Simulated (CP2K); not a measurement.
# BNH4F2 (SMILES [NH3+][BH-](F)F): a chain of runs

Wanted: a structure relaxation (MNDO), then vibrational wavenumbers of BNH4F2. 

The calculation is run with CP2K 2026.2.

2 further runs of the same task are left out: 2 set aside as unsound or not needed.

## 1. The structure to begin with

BNH4F2: 8 atoms, total charge 0, spin state singlet. As SMILES, `[NH3+][BH-](F)F`. All atoms were displaced at random from a relaxed shape. The run starts from this shape.

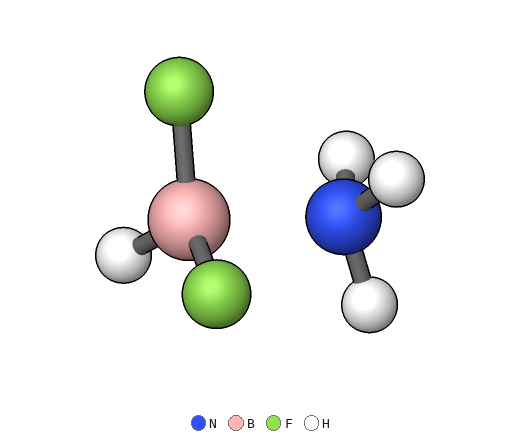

Viewed from a chosen angle; nitrogen blue, boron pink, fluorine green, hydrogen white.

## 2. A structure relaxation at MNDO (run 1)

File gas.inp:

```
&GLOBAL
   PROJECT gas
   RUN_TYPE GEO_OPT
   PRINT_LEVEL LOW
&END GLOBAL

&FORCE_EVAL
   METHOD QUICKSTEP
   &DFT
      &QS
         METHOD MNDO
         EPS_DEFAULT 1.0E-10
         &SE
            &COULOMB
               CUTOFF [angstrom] 50
               RC_RANGE [angstrom] 0
            &END COULOMB
            &EXCHANGE
               CUTOFF [angstrom] 50
               RC_RANGE [angstrom] 0
            &END EXCHANGE
         &END SE
      &END QS
      &POISSON
         PERIODIC NONE
         POISSON_SOLVER ANALYTIC
      &END POISSON
      &SCF
         SCF_GUESS ATOMIC
         EPS_SCF 1.0E-07
         MAX_SCF 80
         ADDED_MOS 2
         &DIAGONALIZATION
            ALGORITHM STANDARD
         &END DIAGONALIZATION
         &MIXING
            METHOD DIRECT_P_MIXING
            ALPHA 0.4
         &END MIXING
      &END SCF
      &PRINT
         &MOMENTS
            PERIODIC F
            REFERENCE COM
            MAX_MOMENT 1
         &END MOMENTS
         &MULLIKEN OFF
         &END MULLIKEN
         &HIRSHFELD OFF
         &END HIRSHFELD
      &END PRINT
   &END DFT
   &SUBSYS
      &CELL
         ABC 10.5 10.5 10.3
         PERIODIC NONE
      &END CELL
      &COORD
         N      5.488796     6.092469     5.116768
         B      5.105102     4.344845     5.129548
         F      5.788834     3.976136     6.291309
         F      5.789622     3.987796     4.008691
         H      5.113630     6.523864     4.292826
         H      5.185144     6.508273     5.906953
         H      6.521512     6.061020     5.148476
         H      3.978488     4.288451     5.150058
      &END COORD
   &END SUBSYS
&END FORCE_EVAL

&MOTION
   &GEO_OPT
      OPTIMIZER BFGS
      MAX_ITER 100
      MAX_FORCE 1.0E-04
      RMS_FORCE 6.7E-05
   &END GEO_OPT
   &PRINT
      &TRAJECTORY
         &EACH
            GEO_OPT 1
         &END EACH
      &END TRAJECTORY
      &FORCES ON
         &EACH
            GEO_OPT 1
         &END EACH
      &END FORCES
      &RESTART OFF
      &END RESTART
      &RESTART_HISTORY OFF
      &END RESTART_HISTORY
   &END PRINT
&END MOTION
```

Started as:

```bash
$ OMP_NUM_THREADS=1 cp2k.psmp gas.inp > gas.out
```

Output:

```text
CP2K| version string:                                       CP2K version 2026.2
[...]
 GLOBAL| Method name                                                        CP2K
[...]
 GLOBAL| Run type                                                        GEO_OPT
[...]
                             - Atoms:                                          8
[...]
                             - Spherical basis functions:                     20
[...]
 Number of electrons:                                                         26
[...]
     1 P_Mix/Diag. 0.40E+00    0.0     0.87502815       -41.8259283547 -4.18E+01
[...]
  *** SCF run converged in    17 steps ***
[...]
 ENERGY| Total FORCE_EVAL ( QS ) energy [hartree]            -47.667377438319456
[...]
 OPT| Step number                                                              0
[...]
 OPT| Total energy [hartree]                                      -47.6673774383
[...]
 OPT| Step number                                                              8
[...]
 OPT| Total energy [hartree]                                      -47.6846524162
[...]
 OPT| Step number                                                              9
[...]
 OPT| Total energy [hartree]                                      -47.6846525358
[...]
 ***                    GEOMETRY OPTIMIZATION COMPLETED                      ***
[...]
     9 DIIS/Diag.  0.77E-07    0.0     0.00000010       -47.6846525358 -1.14E-13
  *** SCF run converged in     9 steps ***
  Core-core repulsion energy [eV]:                           1748.08410084773823
  Core Hamiltonian energy [eV]:                             -2168.81636494004351
  Two-electron integral energy [eV]:                        -1753.66624025371311
  Electronic energy [eV]:                                   -3045.64948506690007
  Total energy [eV]:                                        -1297.56538421916184
  Atomic reference energy [eV]:                              1289.33519011852377
  Heat of formation [kcal/mol]:                              -189.79279976082242
[...]
 SE_DIPOLE| Moment [Debye]          0.13891602      -6.34550918       0.05778831
 SE_DIPOLE| Derivative [a.u.]       0.00000000       0.00000000       0.00000000
 ENERGY| Total FORCE_EVAL ( QS ) energy [hartree]            -47.684652535836655
[...]
```

It took 1.1 s on 1 thread of Intel Xeon 6975P-C (Granite Rapids), shared host; peak memory 0.18 GiB.

Steps, from the record of the run:

```csv
step,energy from the first frame kept (eV),largest force (eV/Å)
1,0.0000,1.7110
2,-0.0483,0.6432
3,-0.0760,0.4259
4,-0.0840,0.1868
5,-0.0881,0.0930
6,-0.0888,0.0450
7,-0.0889,0.0136
8,-0.0889,0.0087
9,-0.0889,0.0028
10,-0.0889,0.0028
```

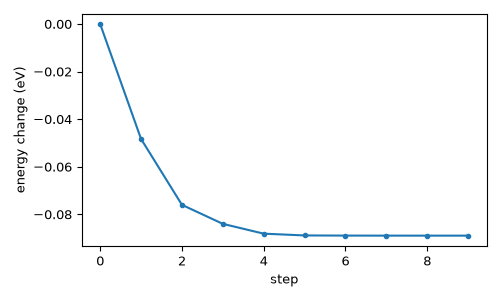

Energy along the run.

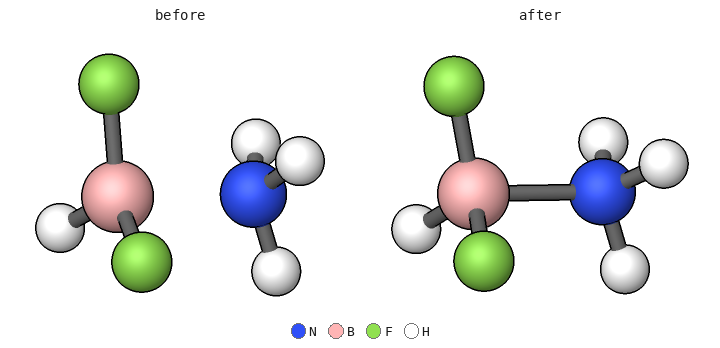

Before and after, at one scale.

After the run. Bond lengths: N1–B2 1.695 Å, B2–F3 1.359 Å, B2–F4 1.359 Å, N1–H5 1.014 Å, N1–H6 1.014 Å, N1–H7 1.016 Å, B2–H8 1.203 Å. Some angles: N1–B2–F3 104.8°, N1–B2–F4 104.8°, F3–B2–F4 111.2°, N1–B2–H8 102.6°, F3–B2–H8 115.9°, F4–B2–H8 115.9°, B2–N1–H5 110.7°, B2–N1–H6 110.7°, B2–N1–H7 114.5°, H5–N1–H6 106.8°.

## 3. The harmonic vibrations at MNDO (run 2)

File molecule.xyz:

```xyz
8

N      5.531602     6.032115     5.122955
B      5.165429     4.376993     5.138590
F      5.761375     3.900692     6.263580
F      5.758144     3.880093     4.020787
H      5.131213     6.480298     4.305643
H      5.136176     6.494737     5.934623
H      6.524840     6.243587     5.117981
H      3.962336     4.374323     5.140463
```

File run.py:

```python
import numpy as np
from ase.io import read
from ase.calculators.cp2k import CP2K
from ase.vibrations import Vibrations
from ase.thermochemistry import IdealGasThermo

atoms = read("molecule.xyz")
atoms.set_cell([10.6, 10.6, 10.2])
atoms.center()
inp = """
&FORCE_EVAL
  METHOD QUICKSTEP
  &DFT
    &QS
      METHOD MNDO
      EPS_DEFAULT 1.0E-10
      &SE
        &COULOMB
          CUTOFF [angstrom] 50
          RC_RANGE [angstrom] 0
        &END COULOMB
        &EXCHANGE
          CUTOFF [angstrom] 50
          RC_RANGE [angstrom] 0
        &END EXCHANGE
      &END SE
    &END QS
    &POISSON
      PERIODIC NONE
      POISSON_SOLVER ANALYTIC
    &END POISSON
    &SCF
      SCF_GUESS ATOMIC
      EPS_SCF 1.0E-08
      MAX_SCF 80
      ADDED_MOS 2
      &DIAGONALIZATION
        ALGORITHM STANDARD
      &END DIAGONALIZATION
      &MIXING
        METHOD DIRECT_P_MIXING
        ALPHA 0.4
      &END MIXING
    &END SCF
    &PRINT
      &MOMENTS
        PERIODIC F
        REFERENCE COM
        MAX_MOMENT 1
      &END MOMENTS
      &MULLIKEN OFF
      &END MULLIKEN
      &HIRSHFELD OFF
      &END HIRSHFELD
    &END PRINT
  &END DFT
  &SUBSYS
  &END SUBSYS
&END FORCE_EVAL
"""
calc = CP2K(command="cp2k.psmp -s", label="calc", inp=inp, basis_set=None, basis_set_file=None, potential_file=None, pseudo_potential=None, xc=None, cutoff=None, max_scf=None, charge=None, uks=False,
            force_eval_method=None, print_level="LOW", poisson_solver=None, stress_tensor=False)
atoms.calc = calc
energy = atoms.get_potential_energy()
print(f"energy {energy:.6f} eV")
vib = Vibrations(atoms, delta=0.005)
vib.run()
vib.summary()
modes = vib.get_energies()[-18:]
thermo = IdealGasThermo(vib_energies=modes, potentialenergy=energy, atoms=atoms, geometry="nonlinear", symmetrynumber=1, spin=0, ignore_imag_modes=True)
thermo.get_gibbs_energy(temperature=500, pressure=101325.0)
```

Started as:

```bash
$ OMP_NUM_THREADS=1 python run.py
```

Output:

```text
energy -1297.565384 eV
---------------------
  #    meV     cm^-1
---------------------
  0    0.2i      1.3i
  1    0.0i      0.2i
  2    0.0i      0.0i
  3    0.1       0.5
  4    0.4       3.1
  5    0.6       4.8
  6   16.1     130.1
  7   45.5     367.2
  8   56.9     458.8
  9   74.0     597.1
 10   89.6     722.6
 11  114.3     921.7
 12  117.1     944.5
 13  146.7    1183.5
 14  152.1    1226.9
 15  173.3    1397.6
 16  202.7    1634.7
 17  202.9    1636.3
 18  221.2    1783.8
 19  221.5    1786.4
 20  345.9    2789.7
 21  435.1    3509.2
 22  436.2    3518.2
 23  444.8    3587.9
---------------------
Zero-point energy: 1.748 eV
Enthalpy components at T = 500.00 K:
===============================
Enthalpy components at T = 500.00 K:
===============================
E_pot              -1297.565 eV
E_ZPE                  1.748 eV
Cv_trans (0->T)        0.065 eV
Cv_rot (0->T)          0.065 eV
Cv_vib (0->T)          0.146 eV
-------------------------------
U                  -1295.542 eV
===============================
(C_v -> C_p)           0.043 eV
-------------------------------
H                  -1295.499 eV
===============================

Entropy components at T = 500.00 K and P = 101325.0 Pa:
=================================================
{"":15s}{"S":13s}     {"T*S:13s}
S_trans (1 bar)    0.0017828 eV/K        0.891 eV
S_rot              0.0011246 eV/K        0.562 eV
S_elec             0.0000000 eV/K        0.000 eV
S_vib              0.0005057 eV/K        0.253 eV
S (1 bar -> P)    -0.0000011 eV/K       -0.001 eV
-------------------------------------------------
S                  0.0034119 eV/K        1.706 eV
=================================================

Free energy components at T = 500.00 K and P = 101325.0 Pa:
=======================
    H      -1295.499 eV
 -T*S         -1.706 eV
-----------------------
    G      -1297.205 eV
=======================
```

calc.out (excerpt; [...] marks lines left out):

```text
CP2K| version string:                                       CP2K version 2026.2
[...]
 GLOBAL| Method name                                                        CP2K
[...]
 GLOBAL| Run type                                                   ENERGY_FORCE
[...]
 *** WARNING in qs_kind_types.F:2264 :: Information provided in the input ***
[... 105 lines left out ...]
  Heat of formation [kcal/mol]:                              -189.79279974290282
[...]
  *** SCF run converged in    14 steps ***
[...]
 SE_DIPOLE| Moment [Debye]          0.16468103      -6.34697481       0.05781040
 SE_DIPOLE| Derivative [a.u.]       0.00000000       0.00000000       0.00000000
 ENERGY| Total FORCE_EVAL ( QS ) energy [hartree]            -47.684625717003648
[...]
 Number of electrons:                                                         26
[...]
     1 P_Mix/Diag. 0.40E+00    0.0     0.00885882       -47.6841276216 -4.77E+01
[...]
    10 DIIS/Diag.
```

It took 2.4 s on 1 thread of Intel Xeon 6975P-C (Granite Rapids), shared host; peak memory 0.18 GiB.

## 4. What came out

| quantity | value |
| --- | --- |
| run 1, MNDO: total energy at the end | -47.68465 Eh |
| run 1, MNDO: dipole moment | 6.35 D |
| run 1, MNDO: heat of formation | -189.8 kcal/mol |
| run 2, MNDO: lowest harmonic wavenumber | 130 cm⁻¹ |
| run 2, MNDO: highest harmonic wavenumber | 3588 cm⁻¹ |
| run 2, MNDO: zero-point energy | 168.7 kJ/mol |
| run 2, MNDO: ideal-gas entropy at 500 K (symmetry number 1 as used) | 78.7 cal/(mol K) |

What this shows: The optimisation (run 1, MNDO) took 9 steps. All 18 modes (run 2, MNDO) are real, so the shape is a minimum at this level.
